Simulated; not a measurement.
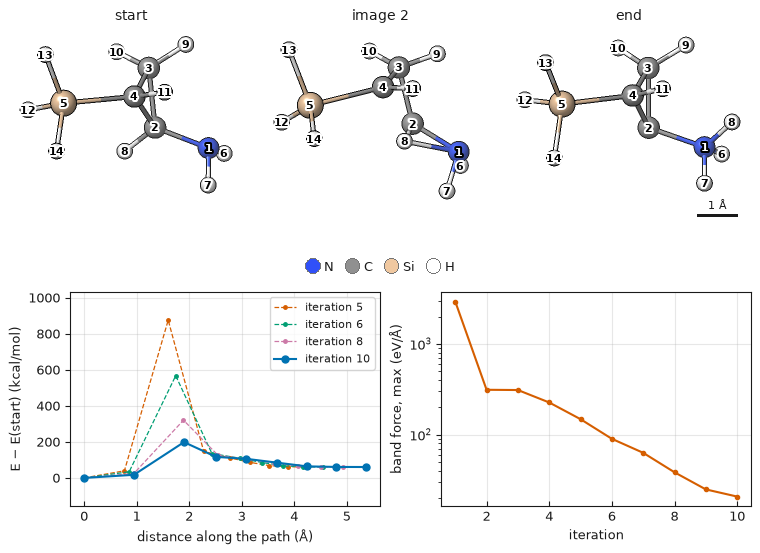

NEB run on C3H9NSi. Images are numbered from 0 (start) to 8 (end). The plot follows the band through its iterations. The picture is a ball-and-stick view, seen at a tilt.

Method: RKS PBE-D4/def2-SVP. Set-up: 7 movable images; climbing image; force threshold 0.05 eV/Å; iteration limit 10; starting path through a guess of the saddle point.

> Did the band converge, and can the barrier be trusted?

The result isn't final. The band hadn't converged when the run stopped after 10 iterations. The largest component of the band force went from 2900 to 21 eV/Å. The barrier read from it is provisional: over the last two iterations the highest image moved from 320.5 kcal/mol to 198.6 kcal/mol. The iteration limit was low. The first iteration put the highest image at 8965.5 kcal/mol. The highest point, image 2, lies 198.6 kcal/mol above the start and 138.1 kcal/mol above the end; the end is at +60.6 kcal/mol relative to the start.

The PBE-D4/def2-SVP path search behind this (14 atoms in its input) lasted 2.6 min of wall time on 2 threads of Arm Neoverse V2, with a peak memory of 0.15 GiB. The host was shared, so the time is rough. The program was a development build.
